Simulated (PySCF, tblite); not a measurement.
# H₄OF₃−, an ion with solvent molecules as drawn: NMR shifts, interaction energy, infrared bands, spin-spin couplings and core binding energies, part 2 of 4

tblite 0.8.0 and PySCF 2.14.0. Atoms count from 0, parts from 1. Earlier steps stand in the parts before.

### Step 5. Counterpoise and decomposition: wB97M-D3(BJ)/def2-TZVPD

The job: settings as JSON, then the geometry in Å.

```
{"job": {"kind": "inter", "xc": "wB97M-D3(BJ)", "basis": "def2-TZVPD", "pairs": true}, "charge": -1, "multiplicity": 1, "parts": [{"atoms": "0-1", "charge": -1, "multiplicity": 1}, {"atoms": "2-3", "charge": 0, "multiplicity": 1}, {"atoms": "4-5", "charge": 0, "multiplicity": 1}, {"atoms": "6-7", "charge": 0, "multiplicity": 1}]}
O      0.590645    -0.105440    -0.461447
H      0.275907    -0.189411     0.445378
F      2.162183    -2.241221     0.264970
H      1.240696    -0.831300    -0.484812
F      0.826873    -1.688940     2.114936
H      1.424056    -1.976047     1.356018
F      3.559284    -4.124981    -0.112891
H      2.973438    -3.341818     0.053168
```

Level: wB97M-D3(BJ)/def2-TZVPD interaction energy, counterpoise and uncorrected, gas phase.

Output:

```text
part 1, own basis, geometry of the cluster
coarse grid: 7656 points
cycle   1  E = -75.6337993744  dE = -7.474e-02  |g| = 9.817e-01  |ddm| = 7.527e-01
cycle   2  E = -74.8832269782  dE =  7.506e-01  |g| = 2.070e+00  |ddm| = 1.808e+00
cycle   3  E = -75.8463162812  dE = -9.631e-01  |g| = 7.896e-02  |ddm| = 1.410e+00
cycle   4  E = -75.8480990551  dE = -1.783e-03  |g| = 2.287e-02  |ddm| = 7.882e-02
cycle   5  E = -75.8481761333  dE = -7.708e-05  |g| = 8.109e-03  |ddm| = 2.977e-02
cycle   6  E = -75.8481885445  dE = -1.241e-05  |g| = 1.315e-03  |ddm| = 1.159e-02
cycle   7  E = -75.8481890110  dE = -4.666e-07  |g| = 1.658e-04  |ddm| = 2.758e-03
final grid: 16584 points
cycle   8  E = -75.8481818725  dE = -1.501e-08  |g| = 1.896e-04  |ddm| = 5.008e-04
cycle   9  E = -75.8481818683  dE =  4.205e-09  |g| = 2.810e-04  |ddm| = 2.732e-04
cycle  10  E = -75.8481818818  dE = -1.352e-08  |g| = 1.686e-05  |ddm| = 1.172e-04
cycle  11  E = -75.8481818823  dE = -4.418e-10  |g| = 2.232e-06  |ddm| = 1.076e-04
converged SCF energy = -75.8481818823

part 2, own basis, geometry of the cluster
coarse grid: 7776 points
cycle   1  E = -100.1468881099  dE = -1.340e-01  |g| = 7.592e-01  |ddm| = 5.379e-01
cycle   2  E = -99.5035316556  dE =  6.434e-01  |g| = 2.022e+00  |ddm| = 1.149e+00
cycle   3  E = -100.3119122645  dE = -8.084e-01  |g| = 1.245e-01  |ddm| = 7.573e-01
cycle   4  E = -100.3132815953  dE = -1.369e-03  |g| = 1.052e-01  |ddm| = 6.909e-02
cycle   5  E = -100.3151581930  dE = -1.877e-03  |g| = 2.842e-02  |ddm| = 3.256e-02
cycle   6  E = -100.3153086760  dE = -1.505e-04  |g| = 2.239e-03  |ddm| = 1.225e-02
cycle   7  E = -100.3153098931  dE = -1.217e-06  |g| = 2.973e-04  |ddm| = 1.420e-03
final grid: 16976 points
cycle   8  E = -100.3153103877  dE = -3.942e-08  |g| = 3.525e-04  |ddm| = 3.593e-04
cycle   9  E = -100.3153103444  dE =  4.329e-08  |g| = 6.432e-04  |ddm| = 3.657e-04
cycle  10  E = -100.3153104109  dE = -6.655e-08  |g| = 1.811e-05  |ddm| = 2.231e-04
cycle  11  E = -100.3153104112  dE = -2.986e-10  |g| = 6.922e-06  |ddm| = 3.002e-05
converged SCF energy = -100.3153104112

part 3, own basis, geometry of the cluster
coarse grid: 7776 points
cycle   1  E = -100.4574291105  dE = -1.530e-01  |g| = 4.791e-01  |ddm| = 5.968e-01
cycle   2  E = -100.4566531198  dE =  7.760e-04  |g| = 5.628e-01  |ddm| = 4.067e-01
cycle   3  E = -100.4989791317  dE = -4.233e-02  |g| = 2.678e-02  |ddm| = 1.858e-01
cycle   4  E = -100.4990649110  dE = -8.578e-05  |g| = 6.260e-03  |ddm| = 1.075e-02
cycle   5  E = -100.4990721830  dE = -7.272e-06  |g| = 6.024e-04  |ddm| = 4.279e-03
final grid: 16976 points
cycle   6  E = -100.4990619766  dE = -1.604e-07  |g| = 1.689e-04  |ddm| = 1.056e-03
cycle   7  E = -100.4990619900  dE = -1.344e-08  |g| = 1.086e-04  |ddm| = 2.989e-04
cycle   8  E = -100.4990619920  dE = -2.009e-09  |g| = 5.125e-05  |ddm| = 6.127e-05
cycle   9  E = -100.4990619927  dE = -6.839e-10  |g| = 4.364e-06  |ddm| = 5.858e-05
converged SCF energy = -100.4990619927

part 4, own basis, geometry of the cluster
coarse grid: 7776 points
cycle   1  E = -100.4604313888  dE = -1.440e-01  |g| = 4.759e-01  |ddm| = 6.002e-01
cycle   2  E = -100.4606375211  dE = -2.061e-04  |g| = 5.508e-01  |ddm| = 4.013e-01
cycle   3  E = -100.5009423739  dE = -4.030e-02  |g| = 2.658e-02  |ddm| = 1.822e-01
cycle   4  E = -100.5010257494  dE = -8.338e-05  |g| = 5.994e-03  |ddm| = 1.072e-02
cycle   5  E = -100.5010323512  dE = -6.602e-06  |g| = 5.622e-04  |ddm| = 4.156e-03
final grid: 16976 points
cycle   6  E = -100.5010281201  dE = -1.329e-07  |g| = 1.540e-04  |ddm| = 1.025e-03
cycle   7  E = -100.5010281304  dE = -1.027e-08  |g| = 1.028e-04  |ddm| = 2.837e-04
cycle   8  E = -100.5010281321  dE = -1.682e-09  |g| = 4.349e-05  |ddm| = 5.514e-05
cycle   9  E = -100.5010281326  dE = -4.998e-10  |g| = 3.914e-06  |ddm| = 5.386e-05
converged SCF energy = -100.5010281326

part 1, own basis, relaxed alone
coarse grid: 7656 points
cycle   1  E = -75.6338074500  dE = -7.466e-02  |g| = 9.817e-01  |ddm| = 7.527e-01
cycle   2  E = -74.8833299507  dE =  7.505e-01  |g| = 2.070e+00  |ddm| = 1.808e+00
cycle   3  E = -75.8463197931  dE = -9.630e-01  |g| = 7.896e-02  |ddm| = 1.410e+00
cycle   4  E = -75.8481026683  dE = -1.783e-03  |g| = 2.287e-02  |ddm| = 7.881e-02
cycle   5  E = -75.8481797540  dE = -7.709e-05  |g| = 8.109e-03  |ddm| = 2.977e-02
cycle   6  E = -75.8481921680  dE = -1.241e-05  |g| = 1.315e-03  |ddm| = 1.160e-02
cycle   7  E = -75.8481926350  dE = -4.671e-07  |g| = 1.659e-04  |ddm| = 2.760e-03
final grid: 16584 points
cycle   8  E = -75.8481815856  dE = -1.516e-08  |g| = 1.844e-04  |ddm| = 4.911e-04
cycle   9  E = -75.8481815818  dE =  3.775e-09  |g| = 2.729e-04  |ddm| = 2.688e-04
cycle  10  E = -75.8481815946  dE = -1.276e-08  |g| = 1.689e-05  |ddm| = 1.140e-04
cycle  11  E = -75.8481815950  dE = -4.416e-10  |g| = 2.352e-06  |ddm| = 1.066e-04
converged SCF energy = -75.8481815950

part 2, own basis, relaxed alone
coarse grid: 7776 points
cycle   1  E = -100.4687937349  dE = -9.468e-02  |g| = 4.645e-01  |ddm| = 6.194e-01
cycle   2  E = -100.4724459041  dE = -3.652e-03  |g| = 5.042e-01  |ddm| = 3.810e-01
cycle   3  E = -100.5053243776  dE = -3.288e-02  |g| = 2.575e-02  |ddm| = 1.679e-01
cycle   4  E = -100.5054004166  dE = -7.604e-05  |g| = 5.015e-03  |ddm| = 1.077e-02
cycle   5  E = -100.5054050700  dE = -4.653e-06  |g| = 4.343e-04  |ddm| = 3.768e-03
final grid: 16976 points
cycle   6  E = -100.5053979316  dE = -6.444e-08  |g| = 1.037e-04  |ddm| = 8.224e-04
cycle   7  E = -100.5053979350  dE = -3.480e-09  |g| = 7.653e-05  |ddm| = 2.168e-04
cycle   8  E = -100.5053979358  dE = -7.699e-10  |g| = 2.145e-05  |ddm| = 3.716e-05
converged SCF energy = -100.5053979358

part 3, own basis, relaxed alone: E = -100.5053979358 (as before)

part 4, own basis, relaxed alone: E = -100.5053979358 (as before)

cluster
final grid: 67512 points
cycle   1  E = -377.5067589685  dE = -3.906e-01  |g| = 2.460e-01  |ddm| = 1.104e+00
cycle   2  E = -377.5308275818  dE = -2.407e-02  |g| = 1.239e-01  |ddm| = 3.740e-01
cycle   3  E = -377.5336409845  dE = -2.813e-03  |g| = 7.308e-02  |ddm| = 1.091e-01
cycle   4  E = -377.5347389836  dE = -1.098e-03  |g| = 1.782e-02  |ddm| = 6.612e-02
cycle   5  E = -377.5348245496  dE = -8.557e-05  |g| = 5.615e-03  |ddm| = 2.241e-02
cycle   6  E = -377.5348304106  dE = -5.861e-06  |g| = 2.068e-03  |ddm| = 4.796e-03
cycle   7  E = -377.5348315651  dE = -1.155e-06  |g| = 2.925e-04  |ddm| = 3.771e-03
cycle   8  E = -377.5348316003  dE = -3.514e-08  |g| = 1.616e-04  |ddm| = 1.012e-03
cycle   9  E = -377.5348316061  dE = -5.837e-09  |g| = 4.466e-05  |ddm| = 3.439e-04
cycle  10  E = -377.5348316067  dE = -5.585e-10  |g| = 7.179e-06  |ddm| = 1.456e-04
converged SCF energy = -377.5348316067

part 1 in the basis of the cluster
final grid: 67512 points
cycle   1  E = -75.8483964686  dE = -2.095e-04  |g| = 3.843e-03  |ddm| = 3.210e-01
cycle   2  E = -75.8484151347  dE = -1.867e-05  |g| = 2.294e-03  |ddm| = 7.619e-02
cycle   3  E = -75.8484175343  dE = -2.400e-06  |g| = 1.995e-03  |ddm| = 2.173e-02
cycle   4  E = -75.8484190581  dE = -1.524e-06  |g| = 1.517e-04  |ddm| = 1.797e-02
cycle   5  E = -75.8484191307  dE = -7.258e-08  |g| = 4.053e-05  |ddm| = 5.064e-03
cycle   6  E = -75.8484191355  dE = -4.756e-09  |g| = 1.273e-05  |ddm| = 1.204e-03
cycle   7  E = -75.8484191359  dE = -4.542e-10  |g| = 4.672e-06  |ddm| = 2.606e-04
converged SCF energy = -75.8484191359

part 2 in the basis of the cluster
final grid: 67512 points
cycle   1  E = -100.3155801654  dE = -2.918e-04  |g| = 3.801e-03  |ddm| = 2.790e-01
cycle   2  E = -100.3155862713  dE = -6.106e-06  |g| = 1.149e-03  |ddm| = 3.712e-02
cycle   3  E = -100.3155860746  dE =  1.966e-07  |g| = 1.873e-03  |ddm| = 5.766e-03
cycle   4  E = -100.3155866505  dE = -5.758e-07  |g| = 4.112e-05  |ddm| = 1.003e-03
cycle   5  E = -100.3155866518  dE = -1.276e-09  |g| = 1.649e-05  |ddm| = 2.554e-04
cycle   6  E = -100.3155866520  dE = -2.349e-10  |g| = 7.204e-06  |ddm| = 5.507e-05
converged SCF energy = -100.3155866520

part 3 in the basis of the cluster
final grid: 67512 points
cycle   1  E = -100.4991829947  dE = -1.256e-04  |g| = 1.726e-03  |ddm| = 2.456e-01
cycle   2  E = -100.4991841514  dE = -1.157e-06  |g| = 2.487e-04  |ddm| = 3.068e-02
cycle   3  E = -100.4991841850  dE = -3.358e-08  |g| = 1.100e-04  |ddm| = 4.975e-03
cycle   4  E = -100.4991841866  dE = -1.614e-09  |g| = 4.152e-05  |ddm| = 2.295e-04
cycle   5  E = -100.4991841868  dE = -2.834e-10  |g| = 2.408e-06  |ddm| = 1.400e-04
converged SCF energy = -100.4991841868

part 4 in the basis of the cluster
final grid: 67512 points
cycle   1  E = -100.5011201046  dE = -9.755e-05  |g| = 1.524e-03  |ddm| = 2.274e-01
cycle   2  E = -100.5011209780  dE = -8.734e-07  |g| = 2.199e-04  |ddm| = 3.054e-02
cycle   3  E = -100.5011210022  dE = -2.415e-08  |g| = 1.014e-04  |ddm| = 5.201e-03
cycle   4  E = -100.5011210035  dE = -1.352e-09  |g| = 3.335e-05  |ddm| = 2.419e-04
cycle   5  E = -100.5011210037  dE = -1.861e-10  |g| = 2.103e-06  |ddm| = 1.493e-04
converged SCF energy = -100.5011210037

parts 1 and 2 in the basis of the cluster
final grid: 67512 points
cycle   1  E = -176.4025580247  dE = -2.787e-01  |g| = 2.177e-01  |ddm| = 8.923e-01
cycle   2  E = -176.4197145543  dE = -1.716e-02  |g| = 1.296e-01  |ddm| = 3.447e-01
cycle   3  E = -176.4227294096  dE = -3.015e-03  |g| = 7.646e-02  |ddm| = 1.035e-01
cycle   4  E = -176.4239692067  dE = -1.240e-03  |g| = 1.509e-02  |ddm| = 7.424e-02
cycle   5  E = -176.4240886649  dE = -1.195e-04  |g| = 6.770e-03  |ddm| = 3.632e-02
cycle   6  E = -176.4241000166  dE = -1.135e-05  |g| = 2.185e-03  |ddm| = 8.476e-03
cycle   7  E = -176.4241028957  dE = -2.879e-06  |g| = 3.659e-04  |ddm| = 9.294e-03
cycle   8  E = -176.4241030337  dE = -1.380e-07  |g| = 8.926e-05  |ddm| = 3.267e-03
cycle   9  E = -176.4241030447  dE = -1.097e-08  |g| = 1.852e-05  |ddm| = 1.270e-03
cycle  10  E = -176.4241030452  dE = -4.580e-10  |g| = 6.518e-06  |ddm| = 2.504e-04
converged SCF energy = -176.4241030452

parts 1 and 3 in the basis of the cluster
final grid: 67512 points
cycle   1  E = -176.3583775657  dE = -3.741e-03  |g| = 2.977e-02  |ddm| = 4.479e-01
cycle   2  E = -176.3587453485  dE = -3.678e-04  |g| = 2.880e-02  |ddm| = 9.557e-02
cycle   3  E = -176.3589272906  dE = -1.819e-04  |g| = 1.034e-02  |ddm| = 4.100e-02
cycle   4  E = -176.3589974491  dE = -7.016e-05  |g| = 2.828e-03  |ddm| = 3.893e-02
cycle   5  E = -176.3590155079  dE = -1.806e-05  |g| = 1.368e-03  |ddm| = 3.332e-02
cycle   6  E = -176.3590170985  dE = -1.591e-06  |g| = 6.821e-04  |ddm| = 9.625e-03
cycle   7  E = -176.3590176307  dE = -5.322e-07  |g| = 1.192e-04  |ddm| = 8.793e-03
cycle   8  E = -176.3590176619  dE = -3.120e-08  |g| = 3.258e-05  |ddm| = 2.810e-03
cycle   9  E = -176.3590176637  dE = -1.717e-09  |g| = 6.541e-06  |ddm| = 6.930e-04
cycle  10  E = -176.3590176637  dE = -5.605e-11  |g| = 2.474e-06  |ddm| = 8.402e-05
converged SCF energy = -176.3590176637

parts 1 and 4 in the basis of the cluster
final grid: 67512 points
cycle   1  E = -176.3617626242  dE = -1.187e-03  |g| = 2.144e-02  |ddm| = 3.848e-01
cycle   2  E = -176.3618859477  dE = -1.233e-04  |g| = 2.066e-02  |ddm| = 9.066e-02
cycle   3  E = -176.3619574234  dE = -7.148e-05  |g| = 3.818e-03  |ddm| = 2.390e-02
cycle   4  E = -176.3619757935  dE = -1.837e-05  |g| = 2.191e-03  |ddm| = 3.182e-02
cycle   5  E = -176.3619805406  dE = -4.747e-06  |g| = 1.551e-03  |ddm| = 1.825e-02
cycle   6  E = -176.3619822139  dE = -1.673e-06  |g| = 3.046e-04  |ddm| = 1.154e-02
cycle   7  E = -176.3619824672  dE = -2.534e-07  |g| = 7.042e-05  |ddm| = 7.078e-03
cycle   8  E = -176.3619824788  dE = -1.162e-08  |g| = 1.696e-05  |ddm| = 1.341e-03
cycle   9  E = -176.3619824794  dE = -5.622e-10  |g| = 5.007e-06  |ddm| = 2.454e-04
converged SCF energy = -176.3619824794

parts 2 and 3 in the basis of the cluster
final grid: 67512 points
cycle   1  E = -200.8254157308  dE = -3.217e-02  |g| = 7.110e-02  |ddm| = 4.647e-01
cycle   2  E = -200.8272059656  dE = -1.790e-03  |g| = 4.919e-02  |ddm| = 9.950e-02
cycle   3  E = -200.8275600207  dE = -3.541e-04  |g| = 3.815e-02  |ddm| = 3.459e-02
cycle   4  E = -200.8278465190  dE = -2.865e-04  |g| = 7.626e-03  |ddm| = 2.376e-02
cycle   5  E = -200.8278770151  dE = -3.050e-05  |g| = 4.358e-03  |ddm| = 9.892e-03
cycle   6  E = -200.8278901770  dE = -1.316e-05  |g| = 1.730e-03  |ddm| = 5.415e-03
cycle   7  E = -200.8278989721  dE = -8.795e-06  |g| = 6.073e-04  |ddm| = 7.198e-03
cycle   8  E = -200.8279003821  dE = -1.410e-06  |g| = 1.639e-04  |ddm| = 3.531e-03
cycle   9  E = -200.8279004458  dE = -6.374e-08  |g| = 7.316e-05  |ddm| = 6.468e-04
cycle  10  E = -200.8279004626  dE = -1.672e-08  |g| = 4.007e-05  |ddm| = 2.612e-04
cycle  11  E = -200.8279004690  dE = -6.404e-09  |g| = 5.409e-06  |ddm| = 2.575e-04
cycle  12  E = -200.8279004690  dE = -6.025e-11  |g| = 2.221e-06  |ddm| = 2.607e-05
converged SCF energy = -200.8279004690

parts 2 and 4 in the basis of the cluster
final grid: 67512 points
cycle   1  E = -200.8202002954  dE = -2.472e-02  |g| = 1.161e-01  |ddm| = 4.644e-01
cycle   2  E = -200.8185243088  dE =  1.676e-03  |g| = 1.779e-01  |ddm| = 1.516e-01
cycle   3  E = -200.8236791835  dE = -5.155e-03  |g| = 1.677e-02  |ddm| = 7.034e-02
cycle   4  E = -200.8237843709  dE = -1.052e-04  |g| = 5.626e-03  |ddm| = 1.774e-02
cycle   5  E = -200.8237995761  dE = -1.521e-05  |g| = 3.058e-03  |ddm| = 8.059e-03
cycle   6  E = -200.8238021388  dE = -2.563e-06  |g| = 8.145e-04  |ddm| = 1.873e-03
cycle   7  E = -200.8238034819  dE = -1.343e-06  |g| = 4.306e-04  |ddm| = 2.196e-03
cycle   8  E = -200.8238040560  dE = -5.740e-07  |g| = 1.560e-04  |ddm| = 1.862e-03
cycle   9  E = -200.8238041444  dE = -8.849e-08  |g| = 4.801e-05  |ddm| = 8.991e-04
cycle  10  E = -200.8238041486  dE = -4.205e-09  |g| = 1.420e-05  |ddm| = 1.677e-04
cycle  11  E = -200.8238041491  dE = -4.829e-10  |g| = 6.771e-06  |ddm| = 4.592e-05
converged SCF energy = -200.8238041491

parts 3 and 4 in the basis of the cluster
final grid: 67512 points
cycle   1  E = -200.9945100579  dE = -5.372e-04  |g| = 1.603e-02  |ddm| = 3.436e-01
cycle   2  E = -200.9945201776  dE = -1.012e-05  |g| = 1.676e-02  |ddm| = 4.326e-02
cycle   3  E = -200.9945571739  dE = -3.700e-05  |g| = 1.208e-03  |ddm| = 7.130e-03
cycle   4  E = -200.9945577334  dE = -5.595e-07  |g| = 3.081e-04  |ddm| = 4.118e-03
cycle   5  E = -200.9945577799  dE = -4.658e-08  |g| = 6.739e-05  |ddm| = 8.184e-04
cycle   6  E = -200.9945577816  dE = -1.681e-09  |g| = 5.280e-05  |ddm| = 1.813e-04
cycle   7  E = -200.9945577821  dE = -4.777e-10  |g| = 5.385e-06  |ddm| = 6.148e-05
converged SCF energy = -200.9945577821

Interaction energy (kcal/mol)
  counterpoise     -234.407
  uncorrected      -234.881
  dispersion part    -1.902
  deformation       125.902
  binding          -108.505

Decomposition of the uncorrected value (kcal/mol)
  electrostatic    -148.325
  Pauli             178.071
  orbital          -262.725
  dispersion         -1.902

Charge of each part in the cluster: -0.608 -0.186 -0.078 -0.128

Pairs (kcal/mol): 1-2 -163.663, 1-3 -7.594, 1-4 -7.847, 2-3 -8.853, 2-4 -4.882, 3-4 3.436
  two-body sum -189.403, many-body rest -45.004
```

It took 61 s on 1 thread of Intel Xeon 6975P-C, shared host; peak memory 0.77 GiB.

Contacts at this geometry (a selection, picked against the atoms' radii; other short pairs can be missing):

```tsv
atoms	distance (Å)	kind (by distance and angle)	angle (°)
O0···H3	0.97	bonding distance	–
H5···F2	1.34	hydrogen bond	174
H7···F2	1.38	hydrogen bond	179
H1···F4	2.31	hydrogen bond	131
```

The decomposition goes in steps from the parts' own densities: electrostatics between them unchanged, then the rise on making their orbitals orthogonal (called Pauli here; it holds the exchange-correlation between the parts too, so it can be small or negative at long range), then orbital relaxation, then the dispersion term. Charges of the parts share the cluster's density out in proportion to the parts' own densities.

The SCF energies in the log hold no dispersion term; the tabulated energies do.

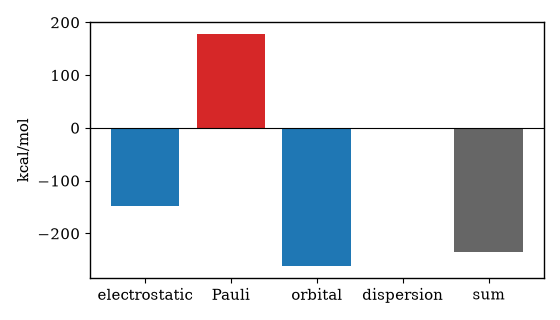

The terms of the uncorrected interaction energy.

The parts:

```tsv
part	SMILES	deformation (kcal/mol)	HOMO alone (eV)	charge in the cluster (e)
1	[OH-]	0.00	-1.79	-0.608
2	F	119.2	-14.53	-0.186
3	F	3.98	-14.53	-0.078
4	F	2.74	-14.53	-0.128
```

At this geometry H3 has moved to O0 of another part (0.97 Å), so this energy is mostly that of cutting a chemical bond between strained fragments, not an intermolecular interaction.

[end of part 2 of 4]
